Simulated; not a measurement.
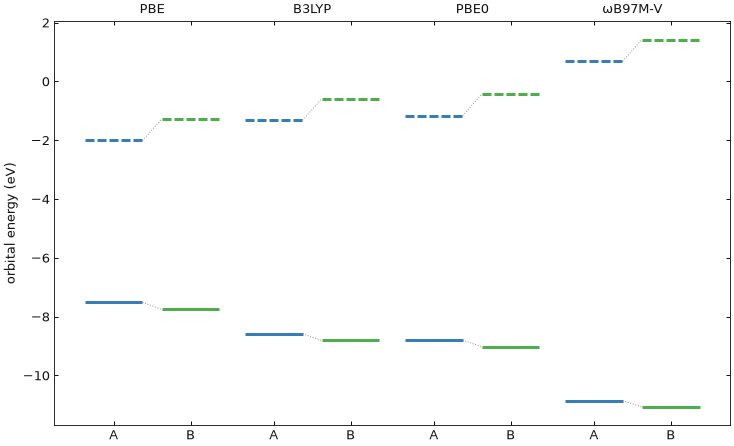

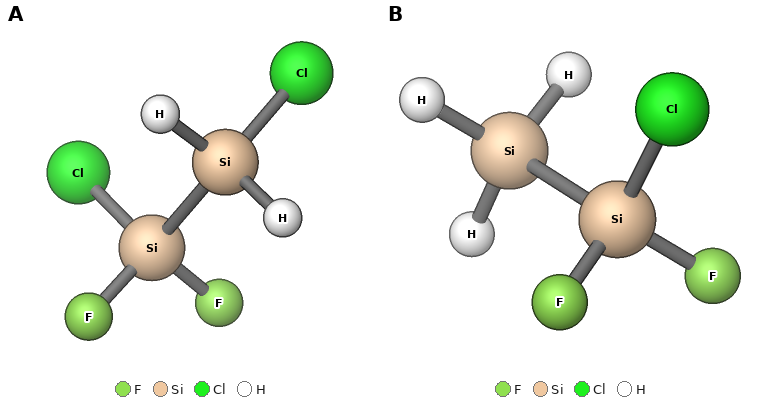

One change: A, Si₂H₂Cl₂F₂ (SMILES F[Si](F)(Cl)[SiH2]Cl), becomes B, Si₂H₃ClF₂ (SMILES F[Si](F)([SiH3])Cl). Cl on Si is replaced by H. HOMO (solid) and LUMO (dashed) computed in def2-TZVPP at PBE0-D4/def2-TZVP geometries, both minima by their frequencies, gas phase. Empty levels above zero depend strongly on the basis.

### What does the change do to HOMO and LUMO?

PBE: the HOMO falls by 0.24 eV, the LUMO rises by 0.73 eV, and the separation goes from 5.50 to 6.47 eV. B3LYP: the HOMO falls by 0.22 eV, the LUMO rises by 0.73 eV, and the separation goes from 7.26 to 8.22 eV. PBE0: the HOMO falls by 0.22 eV, the LUMO rises by 0.74 eV, and the separation goes from 7.63 to 8.59 eV. ωB97M-V: the HOMO falls by 0.22 eV, the LUMO rises by 0.73 eV, and the separation goes from 11.55 to 12.50 eV.

### Do the functionals agree on the effect?

They agree on the direction for both levels; the HOMO shift lies between −0.24 and −0.22 eV and the LUMO shift between 0.73 and 0.74 eV, while the separations themselves differ by up to 6.0 eV between functionals.

Caveats: one conformer of each flexible molecule.
